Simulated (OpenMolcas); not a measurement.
**InCl: excited-state calculation (part 1 of 3)**

InCl, SMILES [Cl][In], computed with MC-PDFT (tBLYP)/def2-TZVP (OpenMolcas 26.06).

The geometry comes from this level: PBE0-D4/def2-TZVP.

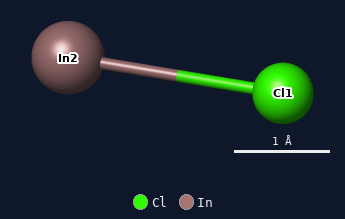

Figure 1. The structure (ball-and-stick view, seen at a tilt; atoms are numbered from 1 in the order of the input). Sticks mark near contacts.

Input file:
```
* ClIn MC-PDFT
&GATEWAY
Coord=struct.xyz
Basis=def2-TZVP
Group=NoSym
RICD
&SEWARD
&RASSCF
FileOrb=$CurrDir/step2.RasOrb
Spin=1
Nactel=8 0 0
Inactive=15
Ras2=7
CIRoot=6 6 1
OrbListing=Nothing
&MCPDFT
KSDFT=T:BLYP
```

File struct.xyz:
```
2

Cl     0.000000     0.000000    -0.013930
In     0.000000     0.000000     2.399590
```

Run on 1 thread of Arm Neoverse V2, 24 GiB of memory available, shared host.

Launched with:
```bash
export MOLCAS_MEM=1860
pymolcas step4.inp > step4.log
```

Log:
```
--- Start Module: gateway ---

                                              &GATEWAY

                       available to each process: 1.9 GB of memory, 1 thread

++    Symmetry information:
      ---------------------

                    Character Table for C1

                             E
                    a        1  x, y, xy, Rz, z, xz, Ry, yz, Rx, I
--

++    Basis set information:
      ----------------------

      Basis set label: CL.DEF2-TZVP.........

      Electronic valence basis set:
      ------------------
      Associated Effective Charge  17.000000 au
      Associated Actual Charge     17.000000 au
      Nuclear Model: Point charge

      Shell  nPrim  nBasis  Cartesian Spherical Contaminant
         s      14       5        X
         p       9       5        X
         d       3       2                 X
         f       1       1                 X

      Basis set label: IN.DEF2-TZVP....ECP.....

      Electronic valence basis set:
      ------------------
      Associated Effective Charge  21.000000 au
      Associated Actual Charge     49.000000 au
      Nuclear Model: Point charge

      Shell  nPrim  nBasis  Cartesian Spherical Contaminant
         s      10       6        X
         p       9       5        X
         d       8       3                 X
         f       2       2                 X

      Pseudo Potential specification:
      =======================================

      Number of Core Electrons:  28

      Potential  nTerms
           H       2
         s-H       4
         p-H       6
         d-H       6

      Effective Core Potential specification:
      =======================================
--

++    Molecular structure info:
      -------------------------

                    ************************************************
                    **** Cartesian Coordinates / bohr, angstrom ****
                    ************************************************

     Center  Label                x              y              z                     x              y              z
        1      CL1              0.000000       0.000000      -0.026324              0.000000       0.000000      -0.013930
        2      IN2              0.000000       0.000000       4.534568              0.000000       0.000000       2.399590
--

            Nuclear Potential Energy             78.27416560 au

--- Stop Module: gateway /rc=_RC_ALL_IS_WELL_ ---

--- Start Module: seward ---

                                              &SEWARD

                       available to each process: 1.9 GB of memory, 1 thread

               SEWARD will generate:
                  Multipole Moment integrals up to order  2
                  Kinetic Energy integrals
                  Nuclear Attraction integrals (point charge)
                  One-Electron Hamiltonian integrals modified with ECP contributions
                  Velocity integrals
                  Pseudo Potential integrals
                  Orbital angular momentum around (  0.0000   0.0000   3.4704 )
                  Velocity quadrupole around (  0.0000   0.0000   3.4704 )
                  RI decomposed two-electron repulsion integrals stored Cholesky style
                   - acCD auxiliary basis
                   - CD Threshold:   1.00E-04

                   Integrals are discarded if absolute value <: 1.00E-14
                   Integral cutoff threshold is set to       <: 1.00E-16

            Nuclear Potential Energy             78.27416560 au

      Basis set specifications :
      Symmetry species         a
      Basis functions           87

--- Stop Module: seward /rc=_RC_ALL_IS_WELL_ ---
--- Module seward spent 1 second ---

--- Start Module: rasscf ---

                                              &RASSCF

                       available to each process: 1.9 GB of memory, 1 thread

      Header of the ONEINT file:
      --------------------------

      OrdInt status: non-squared

      Cartesian coordinates in angstrom:
      -----------------------------------------------------
      No.  Label        X            Y            Z
      -----------------------------------------------------
       1   CL1        0.00000000   0.00000000  -0.01393000
       2   IN2        0.00000000   0.00000000   2.39959000
      -----------------------------------------------------
      Nuclear repulsion energy =   78.27416560

++    Wave function specifications:
      -----------------------------

      Number of closed shell electrons          30
      Number of electrons in active shells       8
      Max number of holes in RAS1 space          0
      Max nr of electrons in RAS3 space          0
      Number of inactive orbitals               15
      Number of active orbitals                  7
      Number of secondary orbitals              65
      Spin quantum number                      0.0
      State symmetry                             1
--

++    Orbital specifications:
      -----------------------

      Symmetry species                           1
                                                 a
      Frozen orbitals                            0
      Inactive orbitals                         15
      Active orbitals                            7
      RAS1 orbitals                              0
      RAS2 orbitals                              7
      RAS3 orbitals                              0
      Secondary orbitals                        65
      Deleted orbitals                           0
      Number of basis functions                 87
--

++    CI expansion specifications:
      ----------------------------

      Number of CSFs                           490
      Number of spin combinations              630
      Number of determinants                  1225
      Number of root(s) required                 6
      Root chosen for geometry opt.              6
      CI roots used                              1     2     3     4     5     6
      weights                                0.167 0.167 0.167 0.167 0.167 0.167
      highest root included in the CI            6
      max. size of the explicit Hamiltonian    200
--

++    Optimization specifications:
      ----------------------------

      RASSCF algorithm: LK RI/DF
      Maximum number of macro iterations       200
      Maximum number of SX iterations          100
      Threshold for RASSCF energy            1.000E-08
      Threshold for max MO rotation          1.000E-01
      Threshold for max BLB element          1.000E-04
      Level shift parameter                  5.000E-01
      Make Quasi-Newton update
--

      The MO-coefficients are taken from the file:
      step2.RasOrb
      Title: RASSCF average (pseudo-natural) orbitals

      Total molecular charge    0.00

      ************************************************************************************************************************
      *                                            Wave function control section                                             *
      ************************************************************************************************************************

                                         RASSCF iterations: Energy and convergence statistics
                                         ----------------------------------------------------

          iter iter root      energy       change     param      element    value   shift minimum  type update hh:mm:ss
 Nr of preliminary CI iterations:   3
        1   1    6    0  -648.67661106    0.00E+00  -1.75E-02   20  39 1  2.90E-03*  0.30   0.00    SX    NO    0:00:00
        2   1    6    0  -648.67679455   -1.83E-04* -6.12E-03   20  39 1  1.04E-03*  0.30   0.00    SX    NO    0:00:00
        3   1    6    0  -648.67682674   -3.22E-05*  3.05E-03   20  30 1  5.67E-04*  0.30   0.00    SX    NO    0:00:00
        4   5    6    0  -648.67685363   -2.69E-05*  3.63E-03   21  29 1  6.03E-04*  0.30   0.00    SX    NO    0:00:00
        5   3    6    0  -648.67686287   -9.25E-06*  5.33E-03   21  29 1  4.10E-04*  0.30   2.50    LS   YES    0:00:00
        6   4    5    0  -648.67686845   -5.58E-06* -1.48E-03   18  71 1  2.84E-04*  0.30   1.09    QN   YES    0:00:00
        7   3    5    0  -648.67686947   -1.01E-06* -7.00E-04   10  50 1  1.17E-04*  0.30   1.47    LS   YES    0:00:00
        8   3    5    0  -648.67686963   -1.67E-07*  6.31E-04   10  82 1 -1.14E-04*  0.30   1.27    QN   YES    0:00:00
        9   3    4    0  -648.67686974   -1.06E-07*  2.93E-04    5  80 1  3.61E-05   0.30   1.26    QN   YES    0:00:00
       10   1    4    0  -648.67686975   -1.02E-08* -5.41E-05   16  26 1 -8.56E-06   0.30   1.09    QN   YES    0:00:00
       11   1    4    0  -648.67686975   -9.50E-10  -2.38E-05   19  26 1 -3.70E-06   0.30   1.31    QN   YES    0:00:00
      Convergence after 11 iterations
       12   1    4    0  -648.67686975   -1.95E-10  -2.38E-05   10  22 1  1.20E-06   0.30   1.31    QN   YES    0:00:00

      ************************************************************************************************************************
                                                      Wave function printout:
                       occupation of active orbitals, and spin coupling of open shells (u,d: Spin up or down)
      ************************************************************************************************************************

      Note: transformation to natural orbitals
      has been made, which may change the order of the CSFs.

      printout of CI-coefficients larger than  0.05 for root  1
      energy=    -648.827377
      conf/sym  1111111     Coeff  Weight
             1  2222000   0.94641 0.89569
             3  2220200  -0.05351 0.00286
             6  2220020  -0.05351 0.00286
             7  222u00d   0.18167 0.03300
            10  2220002  -0.07320 0.00536
            11  22u2d00  -0.12421 0.01543
            33  2u220d0   0.12421 0.01543
            52  u22d200   0.06698 0.00449
            57  u22d020   0.06698 0.00449
           171  0222200  -0.05077 0.00258
           174  0222020  -0.05077 0.00258

      printout of CI-coefficients larger than  0.05 for root  2
      energy=    -648.666130
      conf/sym  1111111     Coeff  Weight
             2  222ud00  -0.90444 0.81802
             4  222u0d0   0.33245 0.11052
             8  2220u0d  -0.09789 0.00958
            51  u222d00  -0.07141 0.00510
            58  u220d20  -0.05446 0.00297
            60  u22du0d   0.13758 0.01893
            61  u22ud0d  -0.09364 0.00877
            63  u22d0ud  -0.05057 0.00256
           175  022ud20   0.05839 0.00341
           186  022ud02   0.06426 0.00413

      printout of CI-coefficients larger than  0.05 for root  3
      energy=    -648.666130
      conf/sym  1111111     Coeff  Weight
             2  222ud00  -0.33245 0.11052
             4  222u0d0  -0.90444 0.81802
             9  22200ud  -0.09789 0.00958
            53  u2220d0  -0.07141 0.00510
            56  u2202d0   0.05446 0.00297
            60  u22du0d   0.05057 0.00256
            63  u22d0ud   0.13758 0.01893
            65  u22u0dd  -0.09364 0.00877
           173  022u2d0  -0.05839 0.00341
           188  022u0d2   0.06426 0.00413

      printout of CI-coefficients larger than  0.05 for root  4
      energy=    -648.634517
      conf/sym  1111111     Coeff  Weight
            11  22u2d00   0.65839 0.43348
            13  22u20d0   0.20621 0.04252
            21  22uud0d   0.05984 0.00358
            31  2u22d00  -0.20621 0.04252
            33  2u220d0   0.65839 0.43348
            45  2u2u0dd   0.05984 0.00358
            71  2202200   0.05573 0.00311
           134  2022020  -0.05573 0.00311
           208  u2udd20   0.05109 0.00261
           222  uu2d2d0  -0.05109 0.00261

      printout of CI-coefficients larger than  0.05 for root  5
      energy=    -648.634517
      conf/sym  1111111     Coeff  Weight
            11  22u2d00   0.20621 0.04252
            13  22u20d0  -0.65839 0.43348
            25  22uu0dd  -0.05984 0.00358
            31  2u22d00   0.65839 0.43348
            33  2u220d0   0.20621 0.04252
            41  2u2ud0d   0.05984 0.00358
           207  u2ud2d0   0.05109 0.00261
           223  uu2dd20   0.05109 0.00261

      printout of CI-coefficients larger than  0.05 for root  6
      energy=    -648.632548
      conf/sym  1111111     Coeff  Weight
            11  22u2d00   0.19697 0.03880
            13  22u20d0  -0.66212 0.43841
            25  22uu0dd  -0.06031 0.00364
            31  2u22d00  -0.66212 0.43841
            33  2u220d0  -0.19697 0.03880
            41  2u2ud0d  -0.06031 0.00364
           207  u2ud2d0   0.05260 0.00277
           223  uu2dd20  -0.05260 0.00277

      Natural orbitals and occupation numbers for root  1
      sym 1:   1.983954   1.990018   1.990018   1.942024   0.031572   0.031572   0.030842

      Natural orbitals and occupation numbers for root  2
      sym 1:   1.935392   1.993652   1.995306   1.004250   1.002280   0.020645   0.048473

      Natural orbitals and occupation numbers for root  3
      sym 1:   1.935392   1.995306   1.993652   1.004250   0.020645   1.002280   0.048473

      Natural orbitals and occupation numbers for root  4
      sym 1:   1.997820   1.500585   1.500586   1.941546   0.518397   0.518396   0.022671

      Natural orbitals and occupation numbers for root  5
      sym 1:   1.997820   1.500586   1.500585   1.941545   0.518396   0.518397   0.022671

      Natural orbitals and occupation numbers for root  6
      sym 1:   1.997454   1.500093   1.500095   1.943906   0.517838   0.517836   0.022778

      ************************************************************************************************************************
      *                                                    Final results                                                     *
      ************************************************************************************************************************

++    Final optimization conditions:
      ------------------------------

      Average CI energy                            -648.67686975
      RASSCF energy for state  6                   -648.63254802
      Super-CI energy                                -0.00000000
      RASSCF energy change                            0.00000000
      Max change in MO coefficients               2.953E-05
      Max non-diagonal density matrix element    -2.383E-05
      Maximum BLB matrix element                  1.197E-06
      (orbital pair  10,  22 in symmetry   1)
      Norm of electronic gradient            7.562E-02
--

      Final state energy(ies):
      ------------------------

::    RASSCF root number  1 Total energy:   -648.82737711
::    RASSCF root number  2 Total energy:   -648.66612999
::    RASSCF root number  3 Total energy:   -648.66612998
::    RASSCF root number  4 Total energy:   -648.63451670
::    RASSCF root number  5 Total energy:   -648.63451670
::    RASSCF root number  6 Total energy:   -648.63254802
      Von Neumann Entropy (Root   1) =  0.34889

      Mulliken population analysis for root number:  1
      -----------------------------------------------

++    Molecular charges:
      ------------------

      Mulliken charges per centre
      ---------------------------

                CL1     IN2
      Total   17.4492 20.5508

      N-E     -0.4492  0.4492

      Total electronic charge=   38.000000

      Total            charge=   -0.000000
--

      Expectation values of various properties for root number:  1
      -----------------------------------------------------------

++    Molecular properties:
      ---------------------

      Charge (e):
                      =   -0.0000
      Dipole Moment (debye):
      Origin of the operator (angstrom)=    0.0000    0.0000    1.8365
                   X=  8.1164E-16               Y=  1.7835E-14               Z=  2.5864E+00           Total=  2.5864E+00
      Quadrupole Moment (debye*angstrom):
      Origin of the operator (angstrom)=    0.0000    0.0000    1.8365
                  XX= -3.4089E+01              XY=  1.4453E-07              XZ= -3.2891E-14              YY= -3.4089E+01
                  YZ= -4.0929E-14              ZZ= -4.2498E+01
      In traceless form (debye*angstrom)
                  XX=  4.2049E+00              XY=  2.1679E-07              XZ= -4.9336E-14              YY=  4.2049E+00
                  YZ= -6.1393E-14              ZZ= -8.4099E+00
--

      Von Neumann Entropy (Root   2) =  1.25052

      Mulliken population analysis for root number:  2
      -----------------------------------------------

++    Molecular charges:
      ------------------

      Mulliken charges per centre
      ---------------------------

                CL1     IN2
      Total   17.1162 20.8838

      N-E     -0.1162  0.1162

      Total electronic charge=   38.000000

      Total            charge=   -0.000000
--

      Expectation values of various properties for root number:  2
      -----------------------------------------------------------

++    Molecular properties:
      ---------------------

      Charge (e):
                      =   -0.0000
      Dipole Moment (debye):
      Origin of the operator (angstrom)=    0.0000    0.0000    1.8365
                   X=  4.2814E-12               Y=  3.2445E-12               Z=  4.0055E-01           Total=  4.0055E-01
      Quadrupole Moment (debye*angstrom):
      Origin of the operator (angstrom)=    0.0000    0.0000    1.8365
                  XX= -3.8477E+01              XY= -4.0237E+00              XZ= -9.0896E-12              YY= -4.0158E+01
                  YZ= -9.1422E-12              ZZ= -3.5163E+01
      In traceless form (debye*angstrom)
                  XX= -8.1629E-01              XY= -6.0356E+00              XZ= -1.3634E-11              YY= -3.3386E+00
                  YZ= -1.3713E-11              ZZ=  4.1549E+00
--

      Von Neumann Entropy (Root   3) =  1.25052

      Mulliken population analysis for root number:  3
      -----------------------------------------------

++    Molecular charges:
      ------------------

      Mulliken charges per centre
      ---------------------------

                CL1     IN2
      Total   17.1162 20.8838

      N-E     -0.1162  0.1162

      Total electronic charge=   38.000000
```

Cost: the OpenMolcas run behind this (2 atoms in its input) took 9.3 s (wall time) on one thread of Arm Neoverse V2. The machine was shared, so the time is rough.
